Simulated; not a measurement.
# C2H7BSi: what the fields show

The calculation's input:

```
crystal:
  periodic: [false, false, false]
  atoms:
    - { symbol: C, position_ang: [-0.71475, 2.27129, 0.33089] }
    - { symbol: B, position_ang: [0.22787, 1.03833, 0.21976] }
    - { symbol: Si, position_ang: [0.78072, -0.66958, 0.50768] }
    - { symbol: C, position_ang: [0.27753, -2.08448, -0.66263] }
    - { symbol: H, position_ang: [-1.5744, 2.07051, -0.31368] }
    - { symbol: H, position_ang: [-1.11844, 2.43565, 1.33208] }
    - { symbol: H, position_ang: [-0.29135, 3.21802, -0.00985] }
    - { symbol: H, position_ang: [1.90196, -1.16179, 1.31709] }
    - { symbol: H, position_ang: [-0.54173, -1.76969, -1.30298] }
    - { symbol: H, position_ang: [1.10357, -2.38363, -1.30479] }
    - { symbol: H, position_ang: [-0.051, -2.96464, -0.11357] }
magnetization:
  spin_polarized: true
basis:
  gaussian: { orbitals: cc-pVDZ }
hamiltonian:
  xc: b3lyp
  dispersion: d4
relax:
  f_tol: 0.02
  max_steps: 50
output:
  orbitals: {}
```

Launched as:

```sh
dft run input.yaml --threads 2 --pin off --max-ram 3072MiB --backend cpu --events-out ev --progress --plain --runs-dir out
```

The fields are those of the run's last geometry, not of the input's.

Method: UKS B3LYP-D4/cc-pVDZ.

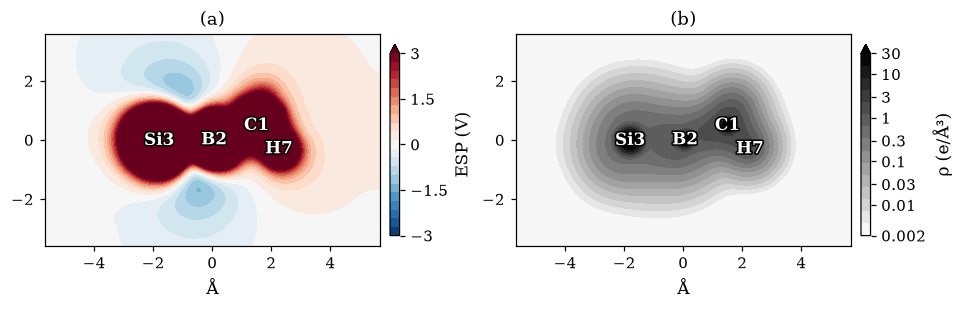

Figure 1. (a) molecular electrostatic potential; (b) total electron density on the plane of atoms C1, B2 and Si3.

> Read the bonding off the picture.

The section cuts through C, B, Si and H sites.
C–B (1.53 Å): ρ at the midpoint is about 1.5 e/Å³.
Si–B (1.86 Å): ρ at the midpoint is about 0.84 e/Å³.
C–H (1.10 Å): the density is about 1.9 e/Å³ at the midpoint.
In this plane, outside the dense part of the molecule, the potential is most negative (−1.3 V) near H8, which lies off the plane.

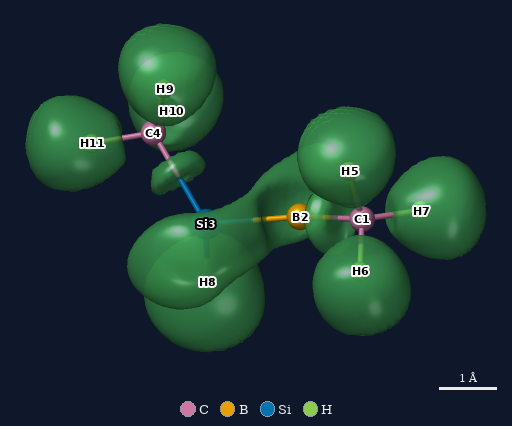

Figure 2. Isosurface of the ELF at 0.85 (green), seen at an oblique angle. Only the valence region is drawn (cores and ρ < 0.01 e/Å³ removed).

> Where are the electrons localised?

The surface consists of one region between bonded B–C atoms (shared pairs), one region between bonded C–Si atoms (shared pairs), seven regions around hydrogen nuclei and one joined region spread over several atoms (B, Si), in which their bonds and any lone pairs are merged. Along the contacts the grid gives the following. C–B (1.53 Å): the ELF peaks at about 1 between the atoms; localised, covalent bonding. Si–B (1.86 Å): the ELF peaks at about 0.95 between the atoms (a covalent bond).

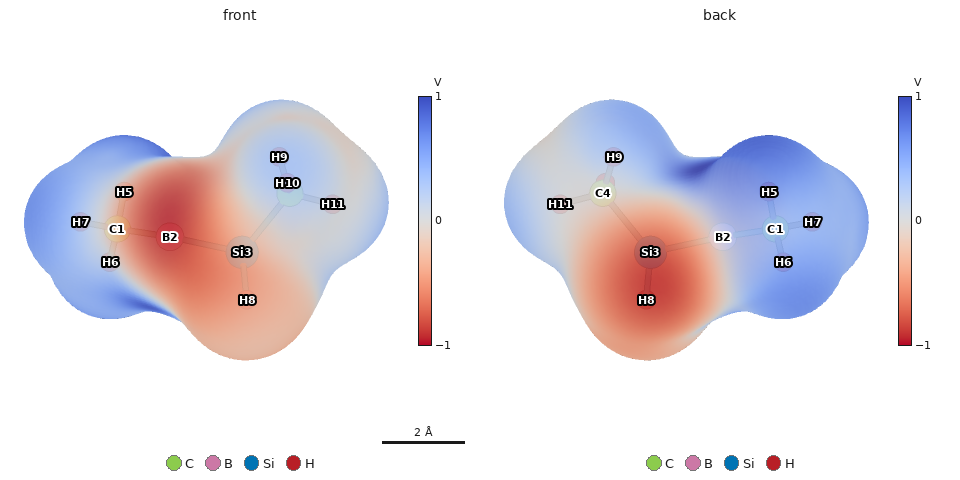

Figure 3. The molecular electrostatic potential painted on the density surface at 0.001 e/bohr³, seen from the front and from behind; red is negative and blue positive.

> Which sites attract a positive test charge, and which a negative one?

A positive charge is drawn to the negative regions and a negative charge to the positive ones. The most negative region (about −0.9 V) lies over H8, the most positive (about +0.9 V) over B2.

Run time: the B3LYP-D4/cc-pVDZ relaxation behind this (11 atoms in its input) needed 34 s on 2 threads of Arm Neoverse V1, with a peak memory of 0.25 GiB. The host was shared, and the program was a development build.
